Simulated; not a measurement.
## Ta(100) / 4 layers CaO / Ta(100): current against voltage

How much leaks through the barrier in Ta(100) / 4 layers CaO / Ta(100)?

Main program and level: unnamed code; plane-wave DFT, PBE+D3(BJ), PAW files; relaxation of a short slab with its lowest layers held; PAW set soft_1, in the first sound run; inputs show where later runs differ.

### Step 1. Starting point

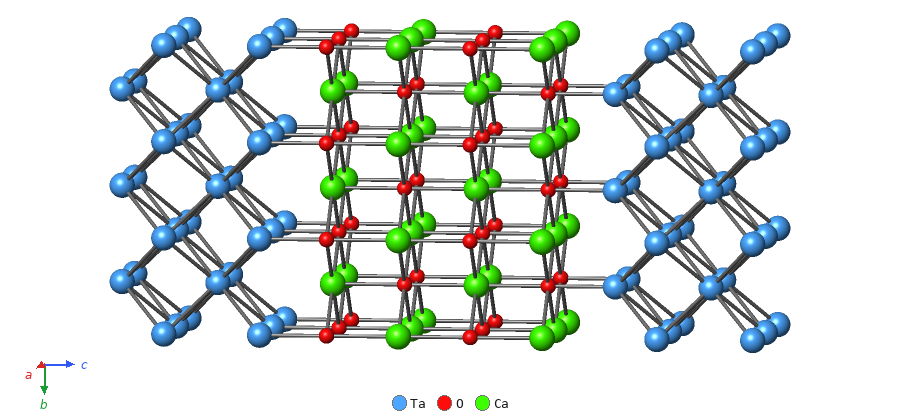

Start, viewed from the side, with the c axis across the page; tantalum blue, oxygen red, calcium green. 2×3×1 cells are drawn. Some periodic images of atoms are drawn too.

The cell holds 16 atoms: 8 Ta, 4 O and 4 Ca. Its edges and angles: a = 3.303 Å, b = 3.303 Å, c = 36.961 Å, α = 90.0°, β = 90.0°, γ = 90.0°. It derives from CaO and Ta. Vacuum lies along c.

### Step 2. Relaxation of a short slab

The distances at the junction aren't known in advance. A short slab of four layers a side finds them cheaply; its lowest layers are held. D3(BJ) dispersion is added in case the barrier binds weakly; it also acts between the metal's atoms, where it tends to overbind.

input.yaml reads:

```yaml
crystal:
  lattice:
    - [3.30256, 0.0, 0.0]
    - [0.0, 3.30256, 0.0]
    - [0.0, 0.0, 36.9613307133]
  atoms:
    - { symbol: Ta, position: [0.5, 0.5, 0.1623318177] }
    - { symbol: Ta, position: [0.0, 0.0, 0.2070076984] }
    - { symbol: Ta, position: [0.5, 0.5, 0.251683579] }
    - { symbol: Ta, position: [0.0, 0.0, 0.2963594597] }
    - { symbol: O, position: [0.0, 0.0, 0.3588585739] }
    - { symbol: Ca, position: [0.5, 0.5, 0.3588585739] }
    - { symbol: O, position: [0.5, 0.5, 0.425897555] }
    - { symbol: Ca, position: [0.0, 0.0, 0.425897555] }
    - { symbol: O, position: [0.0, 0.0, 0.4929365361] }
    - { symbol: Ca, position: [0.5, 0.5, 0.4929365361] }
    - { symbol: O, position: [0.5, 0.5, 0.5599755173] }
    - { symbol: Ca, position: [0.0, 0.0, 0.5599755173] }
    - { symbol: Ta, position: [0.5, 0.5, 0.6224746314] }
    - { symbol: Ta, position: [0.0, 0.0, 0.6671505121] }
    - { symbol: Ta, position: [0.5, 0.5, 0.7118263928] }
    - { symbol: Ta, position: [0.0, 0.0, 0.7565022734] }
kpoints:
  mp_grid: { grid: [8, 8, 1] }
hamiltonian:
  xc: pbe
  dispersion: d3bj
  pseudopotentials: { kind: paw, paw: { folder: soft_1 } }
scf:
  occupations: { method: fermi_dirac, width: 0.1 }
relax:
  f_tol: 0.03
  max_steps: 80
  constraints: [{ sites: [0, 1] }]
output:
  write_potential: true
  write_density: true
  volumetric_format: npy
```

Run with:

```console
$ dft run input.yaml --threads 4 --pin off --max-ram 15360MiB --backend cpu --events-out ev --progress --plain --runs-dir out
```

Numbers of over 12 decimals in the logs are rounded to 6 here.

The program printed:

```text
Warning: crystal.symmetry: narrowed to the stabiliser of the relax constraints — unitary ops 16 → 8; lowered at sites 0, 1, 14, 15 (the operations that carried what is held of a site onto what its image site leaves free; the constrained walk keeps no symmetry that its constraints do not admit)
Engine: dft, aarch64-unknown-linux-gnu
Pseudopotentials: kind: paw
Pseudopotential: Ta, paw, valence charge 13, recommended cutoff 420 eV (normal), soft_1/Ta.paw
Pseudopotential: O, paw, valence charge 6, recommended cutoff 420 eV (normal), soft_1/O.paw
Pseudopotential: Ca, paw, valence charge 10, recommended cutoff 420 eV (normal), soft_1/Ca.paw
Functional definition: PBE
  parameter kappa = 0.804
  parameter beta = 0.066725
  exchange = pbe_x(kappa = kappa, mu = beta*pi^2/3)
  correlation = pbe_c(beta = beta)
Crystal: 16 atoms, lattice volume = 403.134 Å³
Basis set: ecut = 420 eV, 7971 PW (Γ), exchange–correlation on 48×48×500 points (8 copies of the dense FFT grid, shifted against one another)
Bands: 101, of which v1, the nominal top of the filled ones, is band 84 counted from 1 (83 counted from 0)
Symmetry: 8 space group operations
k-points: 15 of 64
Non-local potential: Ta, projectors of the file, l = 0: 3, l = 1: 2, l = 2: 2, l = 3: 1
Non-local potential: O, projectors of the file, l = 0: 2, l = 1: 2, l = 2: 1
Non-local potential: Ca, projectors of the file, l = 0: 3, l = 1: 2, l = 2: 2
PAW form: soft (Blöchl's): semilocal exchange-correlation on the pseudo side does not see the compensation charge
PAW one-centre angular grid: Ta, 590 points (default); XC on 64 Gauss nodes
PAW one-centre angular grid: O, 110 points (default); XC on 64 Gauss nodes
PAW one-centre angular grid: Ca, 110 points (default); XC on 64 Gauss nodes
Initial density: superposition of atomic densities (neutral atoms: chi_scale 0, normalization atom)
Initial wavefunctions: pseudopotential atomic-orbital guess
Functional: x = pbe(κ = 0.804, μ = 0.219515), c = pbe(β = 0.066725)
SCF iter   1: F=—  HF=-89029.949695 eV  |F-HF|=—  |Δ(HF+E_count)|=         —  Δρ=8.61e-2  dr2=1.49e2  ethr=3.10e-3  ⟨swp⟩=15.5  Hψ=9521  notcnv=0
preconditioner: auto → LDOS  [metal: Δε(μ)=0.086 eV  Ē_g=6.184 eV  σ=0.100 eV  W_gap=0.21  n_scr=94 (ndim 8)  ℏωp=14.8 eV  f_vac=0.306  D(μ)=10.31/eV (n_scr^D=68)  β→1.0]
SCF iter   2: F=—  HF=-89065.143713 eV  |F-HF|=—  |Δ(HF+E_count)|=    3.52e1  Δρ=2.11e-1  dr2=3.61e3  ethr=3.10e-3  ⟨swp⟩=16.8  Hψ=17361  notcnv=1  defer=11  recentre
SCF iter   3: F=—  HF=-89021.126506 eV  |F-HF|=—  |Δ(HF+E_count)|=    4.40e1  Δρ=4.68e-2  dr2=8.03e1  ethr=3.10e-3  ⟨swp⟩=15.2  Hψ=9862  notcnv=0  defer=21
SCF iter   4: F=—  HF=-89018.130186 eV  |F-HF|=—  |Δ(HF+E_count)|=    3.00e0  Δρ=1.24e-2  dr2=6.35e0  ethr=3.10e-3  ⟨swp⟩=9.9  Hψ=4317  notcnv=0  defer=11
SCF iter   5: F=—  HF=-89017.205823 eV  |F-HF|=—  |Δ(HF+E_count)|=   9.24e-1  Δρ=4.94e-3  dr2=1.17e0  ethr=3.10e-3  ⟨swp⟩=4.3  Hψ=2611  notcnv=0  defer=6
SCF iter   6: F=—  HF=-89016.826424 eV  |F-HF|=—  |Δ(HF+E_count)|=   3.79e-1  Δρ=3.69e-3  dr2=2.55e-1  ethr=6.95e-4  ⟨swp⟩=8.1  Hψ=3161  notcnv=0  defer=13
SCF iter   7: F=—  HF=-89016.872871 eV  |F-HF|=—  |Δ(HF+E_count)|=   4.64e-2  Δρ=3.57e-3  dr2=7.61e-1  ethr=1.52e-4  ⟨swp⟩=5.3  Hψ=2679  notcnv=0  defer=14  recentre
SCF iter   8: F=—  HF=-89016.809751 eV  |F-HF|=—  |Δ(HF+E_count)|=   6.31e-2  Δρ=2.90e-3  dr2=1.10e-1  ethr=1.52e-4  ⟨swp⟩=2.6  Hψ=2330  notcnv=0  defer=7
SCF iter   9: F=—  HF=-89016.806117 eV  |F-HF|=—  |Δ(HF+E_count)|=   3.63e-3  Δρ=6.80e-4  dr2=3.59e-2  ethr=6.53e-5  ⟨swp⟩=2.5  Hψ=2014  notcnv=0  defer=6
SCF iter  10: F=—  HF=-89016.803524 eV  |F-HF|=—  |Δ(HF+E_count)|=   2.59e-3  Δρ=5.09e-4  dr2=4.93e-3  ethr=2.14e-5  ⟨swp⟩=2.1  Hψ=1833  notcnv=0  defer=6
SCF iter  11: F=—  HF=-89016.803384 eV  |F-HF|=—  |Δ(HF+E_count)|=   1.41e-4  Δρ=1.52e-4  dr2=4.65e-4  ethr=2.93e-6  ⟨swp⟩=2.2  Hψ=2066  notcnv=0  defer=6
SCF iter  12: F=-89016.803366 eV  HF=-89016.803359 eV  |F-HF|=6.64e-6  |Δ(HF+E_count)|=   2.48e-5  Δρ=4.34e-5  dr2=1.21e-5  ethr=1.34e-8  ⟨swp⟩=13.9  Hψ=15347  notcnv=0
SCF 1 converged in 12 iterations: F = -89016.803366 eV  dr2 = 1.21e-5
  greatest PAW one-centre occupation: 0.999 electrons in one spin orbital (limit 2), on the Ta atom at site 14 (counted from 0), in its partial waves of l = 0
relax step   1: F+E_penalty+E_count = -89016.80336554 eV  Δ(F+E_penalty+E_count) = +0.000e0 eV  max|allowed force component| = 9.891e-1 eV/Å  Δτ_max = 0.0000 Å  (12 SCF iters, dr2 threshold 2.25e-5 eV, accepted)
Initial density: handed on by an earlier stage of this run
Initial wavefunctions: those handed on with the density
SCF iter   1: F=—  HF=-89017.087281 eV  |F-HF|=—  |Δ(HF+E_count)|=         —  Δρ=1.02e-2  dr2=6.31e0  ethr=3.10e-3  ⟨swp⟩=8.6  Hψ=4215  notcnv=0  defer=7
preconditioner: auto → LDOS  [metal: Δε(μ)=0.012 eV  Ē_g=6.536 eV  σ=0.100 eV  W_gap=0.03  n_scr=94 (ndim 8)  ℏωp=15.7 eV  f_vac=0.315  D(μ)=11.45/eV (n_scr^D=86)  β→1.0]
SCF iter   2: F=—  HF=-89016.953012 eV  |F-HF|=—  |Δ(HF+E_count)|=   1.34e-1  Δρ=4.60e-3  dr2=2.94e-1  ethr=3.10e-3  ⟨swp⟩=3.4  Hψ=2173  notcnv=0  defer=8
SCF iter   3: F=—  HF=-89016.931562 eV  |F-HF|=—  |Δ(HF+E_count)|=   2.14e-2  Δρ=1.82e-3  dr2=4.59e-2  ethr=1.75e-4  ⟨swp⟩=2.3  Hψ=2317  notcnv=0  defer=7
SCF iter   4: F=—  HF=-89016.927069 eV  |F-HF|=—  |Δ(HF+E_count)|=   4.49e-3  Δρ=9.06e-4  dr2=7.38e-3  ethr=2.73e-5  ⟨swp⟩=2.1  Hψ=2087  notcnv=0  defer=7
SCF iter   5: F=—  HF=-89016.926789 eV  |F-HF|=—  |Δ(HF+E_count)|=   2.80e-4  Δρ=7.69e-4  dr2=2.99e-3  ethr=4.39e-6  ⟨swp⟩=2.5  Hψ=2036  notcnv=0  defer=7
SCF iter   6: F=—  HF=-89016.926321 eV  |F-HF|=—  |Δ(HF+E_count)|=   4.69e-4  Δρ=2.36e-4  dr2=5.85e-4  ethr=1.78e-6  ⟨swp⟩=2.8  Hψ=2250  notcnv=0  defer=7
SCF iter   7: F=—  HF=-89016.926270 eV  |F-HF|=—  |Δ(HF+E_count)|=   5.08e-5  Δρ=8.05e-5  dr2=1.05e-4  ethr=3.48e-7  ⟨swp⟩=2.5  Hψ=2130  notcnv=0  defer=7
SCF iter   8: F=-89016.926265 eV  HF=-89016.926271 eV  |F-HF|=5.63e-6  |Δ(HF+E_count)|=   1.18e-6  Δρ=3.35e-5  dr2=9.62e-6  ethr=3.64e-8  ⟨swp⟩=12.1  Hψ=14219  notcnv=0
SCF 2 converged in 8 iterations: F = -89016.926265 eV  dr2 = 9.62e-6
  greatest PAW one-centre occupation: 0.999 electrons in one spin orbital (limit 2), on the Ta atom at site 1 (counted from 0), in its partial waves of l = 0
relax step   2: F+E_penalty+E_count = -89016.92626527 eV  Δ(F+E_penalty+E_count) = -1.229e-1 eV  max|allowed force component| = 8.134e-1 eV/Å  Δτ_max = 0.1917 Å  (8 SCF iters, dr2 threshold 6.12e-5 eV, accepted)
[...]
SCF iter   4: F=—  HF=-89017.007455 eV  |F-HF|=—  |Δ(HF+E_count)|=   6.81e-3  Δρ=1.16e-3  dr2=1.48e-2  ethr=5.51e-5  ⟨swp⟩=2.1  Hψ=2395  notcnv=0  defer=7
SCF iter   5: F=—  HF=-89017.006597 eV  |F-HF|=—  |Δ(HF+E_count)|=   8.58e-4  Δρ=8.07e-4  dr2=4.07e-3  ethr=8.79e-6  ⟨swp⟩=2.0  Hψ=2022  notcnv=0  defer=6
SCF iter   6: F=—  HF=-89017.006089 eV  |F-HF|=—  |Δ(HF+E_count)|=   5.08e-4  Δρ=1.34e-4  dr2=2.34e-4  ethr=2.42e-6  ⟨swp⟩=2.6  Hψ=2138  notcnv=0  defer=6
SCF iter   7: F=—  HF=-89017.006085 eV  |F-HF|=—  |Δ(HF+E_count)|=   4.31e-6  Δρ=5.65e-5  dr2=4.45e-5  ethr=1.39e-7  ⟨swp⟩=2.3  Hψ=2137  notcnv=0  defer=6
SCF iter   8: F=-89017.006085 eV  HF=-89017.006088 eV  |F-HF|=3.01e-6  |Δ(HF+E_count)|=   2.48e-6  Δρ=3.14e-5  dr2=5.27e-6  ethr=2.46e-8  ⟨swp⟩=13.5  Hψ=15387  notcnv=0
SCF 3 converged in 8 iterations: F = -89017.006085 eV  dr2 = 5.27e-6
relax step   3: F+E_penalty+E_count = -89017.00608465 eV  Δ(F+E_penalty+E_count) = -7.982e-2 eV  max|allowed force component| = 3.752e-1 eV/Å  Δτ_max = 0.1943 Å  (8 SCF iters, dr2 threshold 4.13e-5 eV, accepted)
[...]
relax step   4: F+E_penalty+E_count = -89017.08330076 eV  Δ(F+E_penalty+E_count) = -7.722e-2 eV  max|allowed force component| = 1.313e-1 eV/Å  Δτ_max = 0.2000 Å  (8 SCF iters, dr2 threshold 3.00e-5 eV, accepted)
[...]
relax step   5: F+E_penalty+E_count = -89017.12088394 eV  Δ(F+E_penalty+E_count) = -3.758e-2 eV  max|allowed force component| = 5.446e-2 eV/Å  Δτ_max = 0.1949 Å  (9 SCF iters, dr2 threshold 2.11e-6 eV, accepted)
[...]
relax step   6: F+E_penalty+E_count = -89017.12555612 eV  Δ(F+E_penalty+E_count) = -4.672e-3 eV  max|allowed force component| = 5.451e-2 eV/Å  Δτ_max = 0.1078 Å  (11 SCF iters, accepted)
SCF iter   1: F=—  HF=-89017.126590 eV  |F-HF|=—  |Δ(HF+E_count)|=         —  Δρ=6.08e-4  dr2=2.08e-2  ethr=1.22e-4  ⟨swp⟩=2.1  Hψ=2504  notcnv=0  defer=4
preconditioner: auto → LDOS  [metal: Δε(μ)=0.017 eV  Ē_g=6.546 eV  σ=0.100 eV  W_gap=0.04  n_scr=94 (ndim 8)  ℏωp=15.6 eV  f_vac=0.330  D(μ)=12.26/eV (n_scr^D=94)  β→1.0]
SCF iter   2: F=—  HF=-89017.126105 eV  |F-HF|=—  |Δ(HF+E_count)|=   4.85e-4  Δρ=2.41e-4  dr2=1.43e-3  ethr=1.24e-5  ⟨swp⟩=1.0  Hψ=1755  notcnv=0  defer=4
SCF iter   3: F=—  HF=-89017.126073 eV  |F-HF|=—  |Δ(HF+E_count)|=   3.29e-5  Δρ=1.26e-4  dr2=1.65e-4  ethr=8.53e-7  ⟨swp⟩=2.0  Hψ=2000  notcnv=0  defer=4
SCF iter   4: F=—  HF=-89017.126041 eV  |F-HF|=—  |Δ(HF+E_count)|=   3.12e-5  Δρ=4.94e-5  dr2=2.76e-5  ethr=9.81e-8  ⟨swp⟩=2.0  Hψ=2515  notcnv=0  defer=4
SCF iter   5: F=—  HF=-89017.125915 eV  |F-HF|=—  |Δ(HF+E_count)|=   1.26e-4  Δρ=3.51e-5  dr2=9.36e-6  ethr=1.64e-8  ⟨swp⟩=2.5  Hψ=2719  notcnv=0  defer=4
SCF iter   6: F=—  HF=-89017.125914 eV  |F-HF|=—  |Δ(HF+E_count)|=   7.95e-7  Δρ=1.80e-5  dr2=3.17e-6  ethr=5.57e-9  ⟨swp⟩=2.9  Hψ=2004  notcnv=0  defer=4
SCF iter   7: F=—  HF=-89017.125914 eV  |F-HF|=—  |Δ(HF+E_count)|=   3.11e-7  Δρ=4.70e-6  dr2=3.32e-7  ethr=1.89e-9  ⟨swp⟩=2.6  Hψ=2137  notcnv=0  defer=4
SCF iter   8: F=-89017.125914 eV  HF=-89017.125914 eV  |F-HF|=4.37e-9  |Δ(HF+E_count)|=  7.42e-10  Δρ=2.10e-6  dr2=2.80e-8  ethr=5.95e-11  ⟨swp⟩=10.7  Hψ=11197  notcnv=0
SCF 7 converged in 8 iterations: F = -89017.125914 eV  dr2 = 2.80e-8
relax step   7: F+E_penalty+E_count = -89017.12591417 eV  Δ(F+E_penalty+E_count) = -3.580e-4 eV  max|allowed force component| = 1.891e-2 eV/Å  Δτ_max = 0.0078 Å  (8 SCF iters, accepted)
NSCF: frozen V_eff on 15 k-points
the band table was solved once a step of the walk had ended and its energy, with any forces and stress, was formed, with the checks that follow a solve (7545 applications of the Hamiltonian). They found nothing against the state; the energy, forces and stress were not computed again (output.eigenvalues in the input reference)
WARN: The output density's exchange-correlation potential varies sharply where the density is thin. Do not read a vacuum level from v_tot or v_xc, or from such a field of the output density. On a cell that repeats whose density bears no net charge and no dipole along the vacuum's axis use v_es (v_loc + v_h of the components); under efield.dipole_correction with no amplitude use v_es + v_field, which holds any externa [...]
SCF converged after 8 iterations
Free energy (F): -89017.125914 eV
Harris-Foulkes:  -89017.125914 eV  (|F-HF|=4.37e-9)
Internal energy: -89016.722433 eV  (E = F + TS)
E sigma→0 (E₀):  -89016.924174 eV
Entropy (-TS):   -0.403481 eV (-25.218 meV/atom)
Fermi energy:    8.448912 eV
--- Per-component energies (eV) ---
  E_band       = -2507.862860
  E_kinetic    = 4852.193668
  E_local      = -197007.962001  (includes V_loc(G=0)·N_el)
  E_nonlocal   = 483.530397
  E_hartree    = 96663.209238
  E_xc         = -3373.213965
  E_vxc        = -2876.639059  (∫ρ·V_xc dr)
  E_paw        = -70548.884283  (= ΣΔE_a)
  E_vpaw       = -1285.410077  (= ΣTr[D̂ρ^β])
  E_aug_tail   = 0.003776  (compensation charges beyond the density's cutoff)
  E_ewald      = 79920.842392
  E_disp       = -6.441656  (pairwise vdW)
  E_smearing   = -0.403481  (= −TS)
  E_closure    = 0.000000  (closes the sum)
  Σ components = -89017.125914   (vs F -89017.125914, Δ=0.00e0)
--- Forces (eV/Å), atoms counted from 1 ---
  atom   1  Ta     0.00000000     0.00000000     0.85983666
  atom   2  Ta    -0.00000000    -0.00000000    -0.86444140
  atom   3  Ta     0.00000000     0.00000000     0.00428033
  atom   4  Ta    -0.00000000     0.00000000    -0.00087430
  atom   5  O      0.00000000     0.00000000     0.00498417
  atom   6  Ca    -0.00000000     0.00000000    -0.00584338
  atom   7  O      0.00000000    -0.00000000     0.00022669
  atom   8  Ca    -0.00000000    -0.00000000    -0.00522182
  atom   9  O      0.00000000     0.00000000     0.00211305
  atom  10  Ca    -0.00000000    -0.00000000    -0.00598881
  atom  11  O     -0.00000000    -0.00000000    -0.00276186
  atom  12  Ca     0.00000000     0.00000000     0.01890663
  atom  13  Ta    -0.00000000    -0.00000000    -0.00424705
  atom  14  Ta    -0.00000000     0.00000000    -0.00732747
  atom  15  Ta     0.00000000    -0.00000000     0.00463840
  atom  16  Ta     0.00000000    -0.00000000     0.00171744
  max |Σ_I F_I| component: 2.73e-6 eV/Å
--- Band table (eV; the first three rows and the last of 15) ---
  k-point 0: bands = [... 80 lower, 8.8758, 8.8758, 8.9425, 8.9478, 9.0026, 9.0026, 9.0750, 9.1357, ... 13 higher]
  k-point 1: bands = [... 80 lower, 8.3438, 8.4286, 8.4917, 8.6209, 9.0882, 9.1020, 9.1382, 9.3184, ... 13 higher]
  k-point 2: bands = [... 80 lower, 7.7127, 7.8303, 8.3183, 8.4429, 8.8803, 8.9177, 8.9749, 9.0509, ... 13 higher]
  k-point 14: bands = [... 80 lower, 7.7056, 7.7056, 7.7829, 7.7829, 8.7545, 8.7545, 9.1918, 9.1918, ... 13 higher]
--- Relaxed structure (7 steps of the walk, 7 accepted, 0 SCFs on fresh bases) ---
  F+E_penalty+E_count = -89017.12591417 eV   max|allowed force component| = 1.891e-2 eV/Å
  atoms:
    - { symbol: Ta, position: [0.500000, 0.500000, 0.162332] }
    - { symbol: Ta, position: [0.0, 0.0, 0.207008] }
    - { symbol: Ta, position: [0.500000, 0.500000, 0.251596] }
    - { symbol: Ta, position: [-8.278257094398183e-18, 0, 0.292552] }
    - { symbol: O, position: [-1.559072912400203e-17, 0, 0.351689] }
    - { symbol: Ca, position: [0.500000, 0.500000, 0.352654] }
    - { symbol: O, position: [0.500000, 0.500000, 0.417935] }
    - { symbol: Ca, position: [-1.7248939833636378e-17, 0, 0.417965] }
    - { symbol: O, position: [-2.154325715343701e-17, 0, 0.483029] }
    - { symbol: Ca, position: [0.500000, 0.500000, 0.483042] }
    - { symbol: O, position: [0.500000, 0.500000, 0.549275] }
    - { symbol: Ca, position: [-2.5426681320365053e-17, 0, 0.548282] }
    - { symbol: Ta, position: [0.500000, 0.500000, 0.608300] }
    - { symbol: Ta, position: [-3.82706613774201e-17, 0, 0.649550] }
    - { symbol: Ta, position: [0.500000, 0.500000, 0.694649] }
    - { symbol: Ta, position: [-4.649147896655035e-17, 0, 0.735121] }
```

It took 2.7 min on 4 threads of Arm Neoverse V1, shared host; peak memory 1.3 GiB; 11 min of CPU time.

Step by step:

```
step  energy less that of the first step (eV)  largest force component (eV/Å)
   1                                   0.0000                          0.9891
   2                                  -0.1229                          0.8134
   3                                  -0.2027                          0.3752
   4                                  -0.2799                          0.1313
   5                                  -0.3175                          0.0545
   6                                  -0.3222                          0.0545
   7                                  -0.3225                          0.0189
```

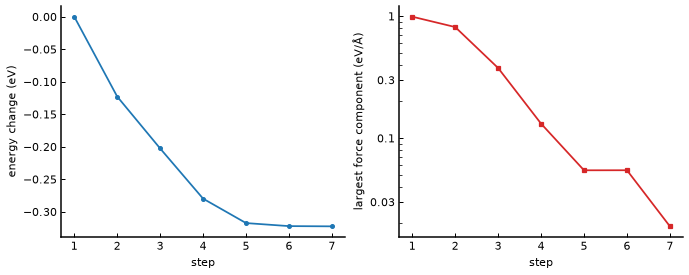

Energy and largest force along the relaxation.

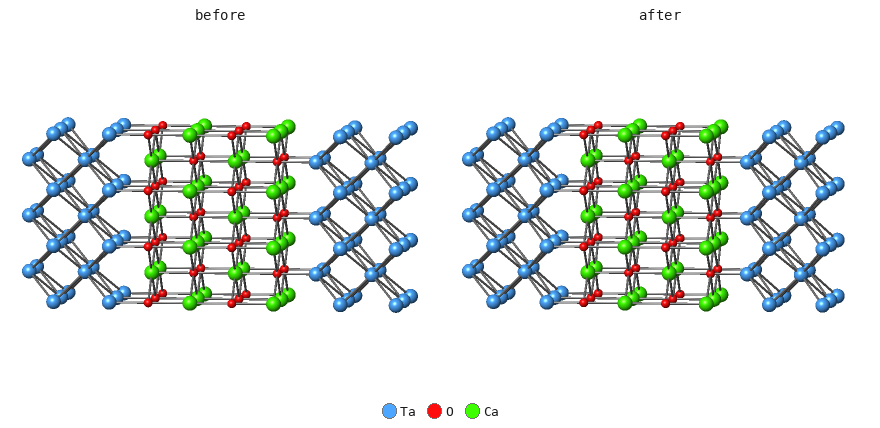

Before and after, at one scale.

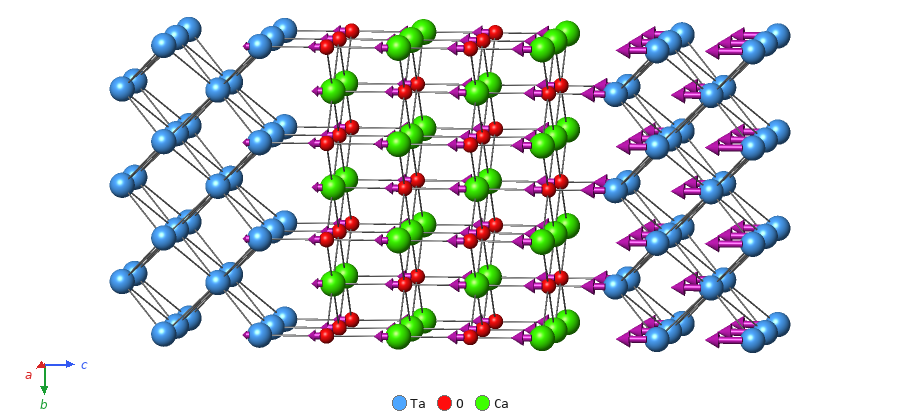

Displacements in the relaxation, exaggerated; the longest in the cell stands for 0.79 Å. 2×3×1 cells are drawn. Some periodic images of atoms are drawn too.

The atoms that moved most (Å):

```
atom     dx     dy      dz  length
Ta16  0.000  0.000  -0.790   0.790
Ta14  0.000  0.000  -0.651   0.651
Ta15  0.000  0.000  -0.635   0.635
Ta13  0.000  0.000  -0.524   0.524
Ca12  0.000  0.000  -0.432   0.432
 O11  0.000  0.000  -0.396   0.396
  O9  0.000  0.000  -0.366   0.366
Ca10  0.000  0.000  -0.366   0.366
```

The relaxed structure:

```cif
data_structure
_symmetry_space_group_name_H-M 'P 1'
_symmetry_Int_Tables_number 1
_cell_length_a 3.3026
_cell_length_b 3.3026
_cell_length_c 36.9613
_cell_angle_alpha 90.000
_cell_angle_beta 90.000
_cell_angle_gamma 90.000
_cell_volume 403.13
loop_
_atom_site_label
_atom_site_type_symbol
_atom_site_fract_x
_atom_site_fract_y
_atom_site_fract_z
_atom_site_occupancy
Ta1 Ta 0.50000 0.50000 0.16233 1
Ta2 Ta 0.00000 0.00000 0.20701 1
Ta3 Ta 0.50000 0.50000 0.25160 1
Ta4 Ta 0.00000 0.00000 0.29255 1
O5 O 0.00000 0.00000 0.35169 1
Ca6 Ca 0.50000 0.50000 0.35265 1
O7 O 0.50000 0.50000 0.41794 1
Ca8 Ca 0.00000 0.00000 0.41796 1
O9 O 0.00000 0.00000 0.48303 1
Ca10 Ca 0.50000 0.50000 0.48304 1
O11 O 0.50000 0.50000 0.54927 1
Ca12 Ca 0.00000 0.00000 0.54828 1
Ta13 Ta 0.50000 0.50000 0.60830 1
Ta14 Ta 0.00000 0.00000 0.64955 1
Ta15 Ta 0.50000 0.50000 0.69465 1
Ta16 Ta 0.00000 0.00000 0.73512 1
```

Numbers from this step:

- free energy: -89017.1259 eV
- energy at zero smearing: -89016.9242 eV
- Fermi energy: 8.449 eV

The largest force component on a free atom ends at 0.019 eV/Å, under the tolerance of 0.03, after 7 steps.

(Part 1 of 2 ends here.)

[Logs are printed without paths, hosts, clocks, repeated set-up lines and the standing remarks that a program may print on its own settings, such as how far it seeks lower states.]

[Hosts, paths, dates, database ids (printed as entryN), source tags and the programs' standing remarks are cut or masked in the printed files.]
